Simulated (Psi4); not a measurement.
**Run report: CH₂F₂N, polarizability calculation**

The run: polarizability calculation of CH₂F₂N, multiplicity 2, SMILES N[C](F)F. Method and program: HF/DZ, UHF (Psi4 1.11).

The geometry comes from this level: GFN2-xTB.

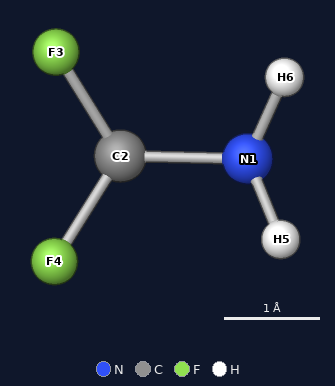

**Figure 1.** The input geometry (ball-and-stick view, seen on its broad side; atoms are numbered from 1 in the order of the input). Bond lengths as drawn: C–F 1.35 Å, C–N 1.37 Å and H–N 1.01 Å.

## Input file (job.in)
```
memory 1.6 GB

molecule {
  0 2
  N     -0.055670     0.765210     0.162270
  C     -0.430060    -0.545930    -0.007710
  F      0.159200    -1.443730     0.816100
  F     -0.384220    -1.004480    -1.276970
  H      0.207890     1.269690    -0.673600
  H      0.502860     0.959250     0.979920
  symmetry c1
}

set {
  basis DZ
  reference uhf
  scf_type pk
  puream true
}

energy_value, wavefunction = properties('hf', properties=['dipole_polarizabilities'], return_wfn=True)
```

Machine: 1 thread of Intel Xeon (Granite Rapids), 128 GiB of memory available, shared host.

Command:
```bash
psi4 -i job.in -o job.out -n 1
```

## What the program printed
```
Psi4 1.11 release

   => Loading Basis Set <=

    Name: DZ
    Role: ORBITAL
    Keyword: BASIS

         ---------------------------------------------------------
                                   SCF
                              UHF Reference
                        1 Threads,   1525 MiB Core
         ---------------------------------------------------------

  ==> Geometry <==

    Molecular point group: c1
    Full point group: C1

    Geometry (in Angstrom), charge = 0, multiplicity = 2:

       Center              X                  Y                   Z               Mass
    ------------   -----------------  -----------------  -----------------  -----------------
         N            0.088220083305     1.372666557286     0.257207028387    14.003074004430
         C           -0.286169916695     0.061526557286     0.087227028387    12.000000000000
         F            0.303090083305    -0.836273442714     0.911037028387    18.998403162730
         F           -0.240329916695    -0.397023442714    -1.182032971613    18.998403162730
         H            0.351780083305     1.877146557286    -0.578662971613     1.007825032230
         H            0.646750083305     1.566706557286     1.074857028387     1.007825032230

  Running in c1 symmetry.

  Rotational constants: A =      0.34191  B =      0.33483  C =      0.17478 [cm^-1]
  Rotational constants: A =  10250.19006  B =  10038.08077  C =   5239.87174 [MHz]
  Nuclear repulsion =  124.503114752314147

  Charge       = 0
  Multiplicity = 2
  Electrons    = 33
  Nalpha       = 17
  Nbeta        = 16

  ==> Algorithm <==

  SCF Algorithm Type is PK.
  DIIS enabled.
  MOM disabled.
  Fractional occupation disabled.
  Guess Type is SAD.
  Energy threshold   = 1.00e-06
  Density threshold  = 1.00e-06
  Integral threshold = 1.00e-12

  ==> Primary Basis <==

  Basis Set: DZ
    Blend: DZ
    Number of shells: 28
    Number of basis functions: 44
    Number of Cartesian functions: 44
    Spherical Harmonics?: true
    Max angular momentum: 1

  ==> Integral Setup <==

  Using in-core PK algorithm.
   Calculation information:
      Number of atoms:                   6
      Number of AO shells:              28
      Number of primitives:             64
      Number of atomic orbitals:        44
      Number of basis functions:        44

      Integral cutoff                 1.00e-12
      Number of threads:                 1

  Performing in-core PK
  Using 981090 doubles for integral storage.
  We computed 76243 shell quartets total.
  Whereas there are 82621 unique shell quartets.

  ==> DiskJK: Disk-Based J/K Matrices <==

    J tasked:                  Yes
    K tasked:                  Yes
    wK tasked:                  No
    Memory [MiB]:             1144
    Schwarz Cutoff:          1E-12

  Minimum eigenvalue in the overlap matrix is 1.2583409823E-02.
  Reciprocal condition number of the overlap matrix is 2.8287230178E-03.
    Using symmetric orthogonalization.

  ==> Pre-Iterations <==

  SCF Guess: Superposition of Atomic Densities via on-the-fly atomic UHF (no occupation information).

   -------------------------
    Irrep   Nso     Nmo
   -------------------------
     A         44      44
   -------------------------
    Total      44      44
   -------------------------

  ==> Iterations <==

                        Total Energy        Delta E     RMS |[F,P]|

   @UHF iter SAD:  -291.67312386299227   -2.91673e+02   0.00000e+00
   @UHF iter   1:  -292.17709490538886   -5.03971e-01   9.65907e-03 ADIIS/DIIS
   @UHF iter   2:  -292.25763800837399   -8.05431e-02   5.03164e-03 ADIIS/DIIS
   @UHF iter   3:  -292.27747879706624   -1.98408e-02   9.10110e-04 ADIIS/DIIS
   @UHF iter   4:  -292.27925397532607   -1.77518e-03   3.01067e-04 ADIIS/DIIS
   @UHF iter   5:  -292.27949313664953   -2.39161e-04   1.54906e-04 ADIIS/DIIS
   @UHF iter   6:  -292.27956870620818   -7.55696e-05   7.36707e-05 DIIS
   @UHF iter   7:  -292.27958793937944   -1.92332e-05   3.31344e-05 DIIS
   @UHF iter   8:  -292.27959238313616   -4.44376e-06   1.12266e-05 DIIS
   @UHF iter   9:  -292.27959284673562   -4.63599e-07   3.34448e-06 DIIS
   @UHF iter  10:  -292.27959288504491   -3.83093e-08   1.31573e-06 DIIS
   @UHF iter  11:  -292.27959288941480   -4.36989e-09   6.45419e-07 DIIS
  Energy and wave function converged.

  ==> Post-Iterations <==

   @Spin Contamination Metric:   7.374095580E-03
   @S^2 Expected:                7.500000000E-01
   @S^2 Observed:                7.573740956E-01
   @S   Expected:                5.000000000E-01
   @S   Observed:                5.000000000E-01

    Orbital Energies [Eh]
    ---------------------

    Alpha Occupied:

       1A    -26.330182     2A    -26.328427     3A    -15.605830
       4A    -11.470611     5A     -1.700715     6A     -1.630533
       7A     -1.266398     8A     -0.938141     9A     -0.799714
      10A     -0.792068    11A     -0.783945    12A     -0.711863
      13A     -0.675167    14A     -0.663150    15A     -0.648584
      16A     -0.535392    17A     -0.387451

    Alpha Virtual:

      18A      0.228810    19A      0.255322    20A      0.325038
      21A      0.330568    22A      0.372728    23A      0.424190
      24A      0.551860    25A      0.595729    26A      0.665745
      27A      0.713958    28A      0.759217    29A      0.818070
      30A      1.061037    31A      1.091442    32A      1.167539
      33A      1.176876    34A      1.245713    35A      1.278781
      36A      1.292594    37A      1.340264    38A      1.507846
      39A      2.171420    40A      2.236191    41A     23.627687
      42A     33.062668    43A     55.112921    44A     55.151256

    Beta Occupied:

       1A    -26.326393     2A    -26.324186     3A    -15.600611
       4A    -11.438939     5A     -1.682855     6A     -1.618306
       7A     -1.248147     8A     -0.894615     9A     -0.788518
      10A     -0.779287    11A     -0.718288    12A     -0.690321
      13A     -0.659615    14A     -0.652060    15A     -0.646869
      16A     -0.468922

    Beta Virtual:

      17A      0.138994    18A      0.237609    19A      0.268934
      20A      0.340531    21A      0.351023    22A      0.395365
      23A      0.495683    24A      0.568703    25A      0.624993
      26A      0.705300    27A      0.729235    28A      0.787766
      29A      0.821404    30A      1.062908    31A      1.108207
      32A      1.170949    33A      1.189326    34A      1.250411
      35A      1.282335    36A      1.296045    37A      1.341582
      38A      1.519401    39A      2.177974    40A      2.245713
      41A     23.653040    42A     33.066909    43A     55.115659
      44A     55.154043

    Final Occupation by Irrep:
              A
    DOCC [    16 ]
    SOCC [     1 ]
    NA   [    17 ]
    NB   [    16 ]

  @UHF Final Energy:  -292.27959288941480

   => Energetics <=

    Nuclear Repulsion Energy =            124.5031147523141470
    One-Electron Energy =                -651.7593029799622855
    Two-Electron Energy =                 234.9765953382333805
    Total Energy =                       -292.2795928894148005

  UHF NO Occupations:
  HONO-2 :   15  A 1.9994377
  HONO-1 :   16  A 1.9979872
  HONO-0 :   17  A 1.0000000
  LUNO+0 :   18  A 0.0020128
  LUNO+1 :   19  A 0.0005623
  LUNO+2 :   20  A 0.0004696
  LUNO+3 :   21  A 0.0003901

Computation Completed

Properties will be evaluated at   0.000000,   0.000000,   0.000000 [a0]

Properties computed using the HF density matrix

 Multipole Moments:

 ------------------------------------------------------------------------------------
     Multipole            Electronic (a.u.)      Nuclear  (a.u.)        Total (a.u.)
 ------------------------------------------------------------------------------------

 L = 1.  Multiply by 2.5417464519 to convert [e a0] to [Debye]
 Dipole X            :         -0.3664031            0.8766302            0.5102272
 Dipole Y            :         -3.3079598            4.3879561            1.0799963
 Dipole Z            :         -0.5931774            0.7200649            0.1268875
 Magnitude           :                                                    1.2011762

 ------------------------------------------------------------------------------------

         ---------------------------------------------------------
                       CPSCF Linear Response Solver
         ---------------------------------------------------------

   ==> Requested Responses <==

    Dipole polarizabilities

   ==> Coupled-Perturbed UHF Solver <==

    Maxiter             =         100
    Convergence         =   1.000E-06
    Number of equations =           6
   -----------------------------------------------------
     Iter   Residual RMS      Max RMS  Remain  Time [s]
   -----------------------------------------------------
    Guess      1.860e+00    1.899e+00       3         0
        1      7.592e-01    8.688e-01       3         0
        2      2.080e-01    2.184e-01       3         0
        3      7.231e-02    8.383e-02       3         0
        4      2.937e-02    3.647e-02       3         0
        5      1.371e-02    1.825e-02       3         0
        6      6.423e-03    8.014e-03       3         0
        7      2.266e-03    3.022e-03       3         0
        8      9.190e-04    1.354e-03       3         0
        9      4.081e-04    6.213e-04       3         0
       10      1.329e-04    1.810e-04       3         0
       11      4.634e-05    6.360e-05       3         0
       12      1.366e-05    1.714e-05       3         0
       13      4.078e-06    6.293e-06       3         0
       14      1.261e-06    1.838e-06       2         0
       15      5.804e-07    5.512e-07       0         0
   -----------------------------------------------------

    Solver has converged.

   ==> Response Properties <==

    => Dipole polarizabilities <=

              X          Y          Z
    ----- ---------- ---------- ----------
      X     10.93439    1.75918    1.90184
      Y      1.75918   18.14063   -0.39322
      Z      1.90183   -0.39322   17.41601

	total time  =          1 seconds =       0.02 minutes

    Psi4 run time: 0:00:01.20
```

## Summary

```json
{"quantity": "outcome", "value": "converged"}
{"quantity": "total energy", "value": "−292.279593 hartree"}
{"quantity": "basis functions", "value": "44"}
{"quantity": "⟨S²⟩", "value": "0.757"}
{"quantity": "dipole moment", "value": "3.05 D"}
{"quantity": "wall time", "value": "2.2 s"}
{"quantity": "peak memory", "value": "0.19 GiB"}
```

Settings chosen away from the usual ones: puream set to true.
